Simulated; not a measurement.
# States of Sn on Zr(0001)

Sn on a (0001) slab of Zr, 4 metal layers, one Sn atom per 2 × 2 cell, in a hollow between three metal atoms. Calculated with the PBE functional (a plane-wave cutoff of 420 eV and 6 × 6 × 1 k-points). Curves are smoothed (Gaussian, σ = 0.15 eV).

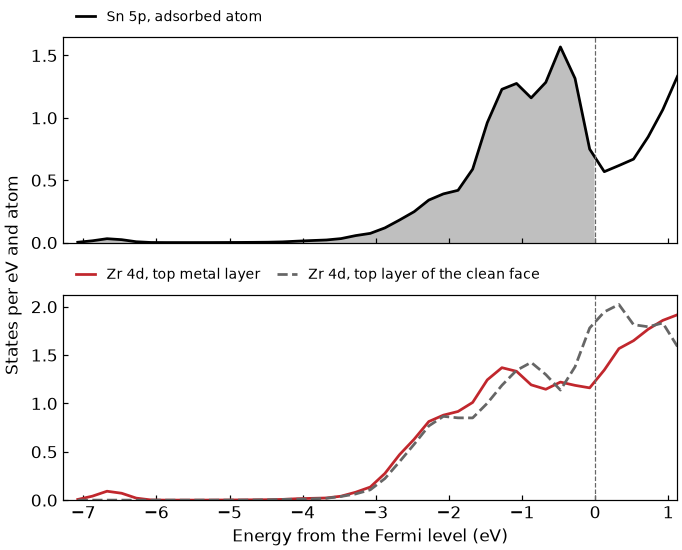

The filled Sn 5p states hold 2.4 electrons and peak at −0.5 eV. Counted from −5.7 eV up, the filled Zr 4d states of the top metal layer are centred at −1.3 eV, much as without Sn.

The run has no spin–orbit coupling, which matters for Sn.

Run times and hardware (PBE, cutoff 420 eV), all on 8 threads of Arm Neoverse V1, shared host:

| run | formula | atoms | k-mesh | wall time |
| --- | --- | --- | --- | --- |
| relaxation of atoms and DOS | Zr | 4 | 18×18×1 | 11 s |
| SCF, states at listed k-points and DOS | Zr16Sn | 17 | 6×6×1 | 3 min |
